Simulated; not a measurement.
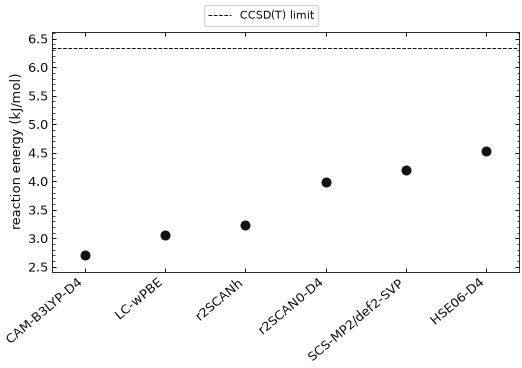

Electronic reaction energy of SiH₄TeSe ([SeH][SiH2][TeH]) + H₂S (S) → SiH₄TeS (S[SiH2][TeH]) + H₂Se ([SeH2]) (SMILES in brackets) at several levels (functionals in def2-TZVPP unless a basis is named), isolated molecules at PBE0-D4 triple-zeta geometries, minima by their frequencies, no zero-point or thermal terms. The line is frozen-core CCSD(T) at the basis limit (MP2 extrapolated from triple and quadruple zeta, plus CCSD(T) less MP2 in a smaller set). No dispersion term is added to LC-wPBE and r2SCANh. The distance of SCS-MP2/def2-SVP to the limit includes basis error. Core potentials past Kr.

What range do the values span, the line included?

From 2.7 kJ/mol (CAM-B3LYP-D4) to 6.3 kJ/mol (CCSD(T) limit).

What do zero-point energy and temperature add?

Zero-point change −0.4 kJ/mol; at 298.15 K and 1 bar the CCSD(T) limit plus thermal terms gives an enthalpy of reaction of 5.3 and a free energy of 5.0 kJ/mol (harmonic PBE0-D4 modes, ideal gas).

Note: no scalar relativity up to krypton; outer-core shells are correlated without core-valence functions, which makes the correlated values less sure; spin-orbit coupling is left out, and with Te it can shift these values.
